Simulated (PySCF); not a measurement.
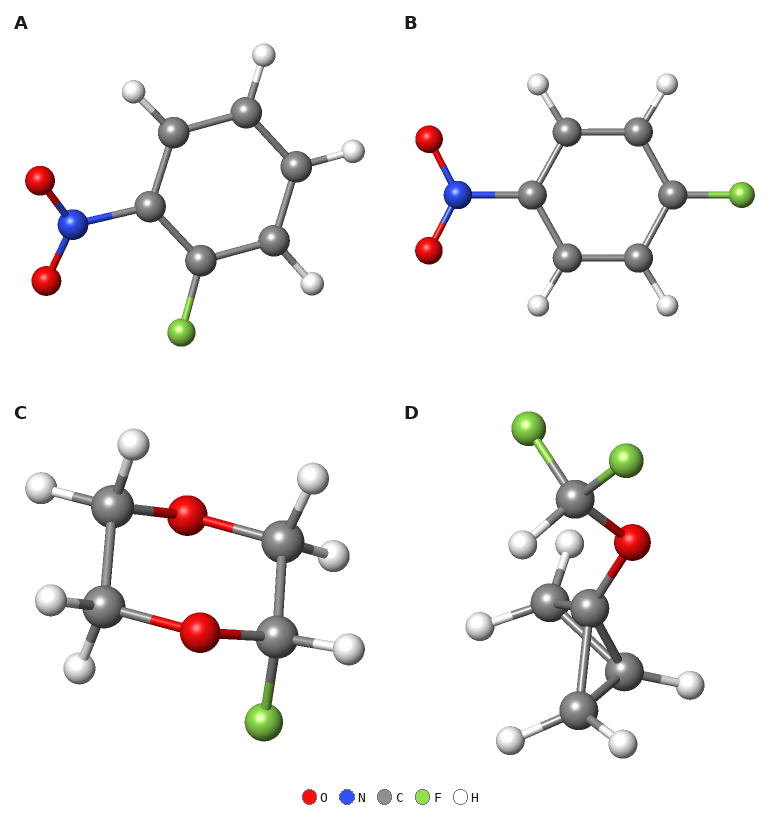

Source: calculation with PySCF.

Which panel belongs to which SMILES?
(1) F[C@H]1COCCO1
(2) FC(F)O[C@]12C[C@H]1C2
(3) O=[N+]([O-])c1ccc(F)cc1
(4) O=[N+]([O-])c1ccccc1F

A is (4), B is (3), C is (1), D is (2).

Cost: 4 timed runs behind this (inputs of 14 atoms) took 31 to 68 s of wall time each, on one thread (processor not recorded).
